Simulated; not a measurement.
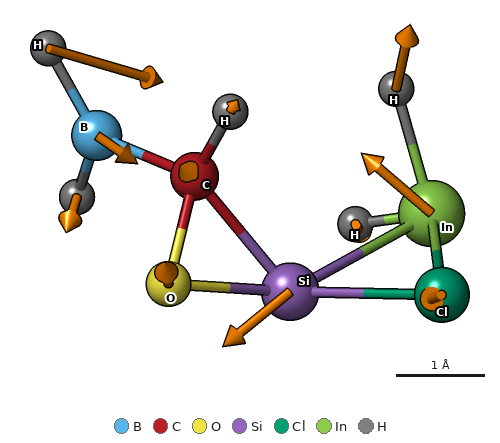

A relaxation of CH5BClInOSi. The starting structure is drawn; orange arrows show the displacements, at their true length. The two geometries are superimposed by the best rigid fit.

A ball-and-stick model, seen from a free direction.

The run was meant to prepare an end point of a later path (torsion) calculation, from a guessed geometry; whether the relaxed structure still is that end point isn't judged here.

Level of theory: RKS revPBE-D4/def2-SVP. (no spin polarisation; force threshold 0.015 eV/Å; at most 40 steps)

### Which element moves most?

Hydrogen: up to 1.70 Å, against 1.10 Å for indium.

### Describe the change and its energy.

After 20 geometry steps the energy has fallen by 16.477 eV. The largest force component goes from 42 to 0.012 eV/Å. An H atom moves most after the best rigid fit: 1.70 Å. By element the largest moves are H 1.70 Å, In 1.10 Å, Si 1.04 Å, Cl 0.68 Å, B 0.59 Å, O 0.55 Å. Some distances before and after: H–In 4.954 → 2.397 Å, B–In 4.084 → 2.667 Å, In–Si 2.470 → 3.205 Å, H–In 0.992 → 1.720 Å. New bonds form, among them: B–In (4.08 → 2.67 Å). Bond angles that change, for instance: H–In–H 86.8° → 142.0°, B–C–Si 116.7° → 80.1°, C–Si–Cl 112.3° → 88.9°. Cost: 65 s on 2 threads of AMD EPYC 7R13 Processor (Zen 3), with other jobs on the host, peak memory 0.24 GiB.
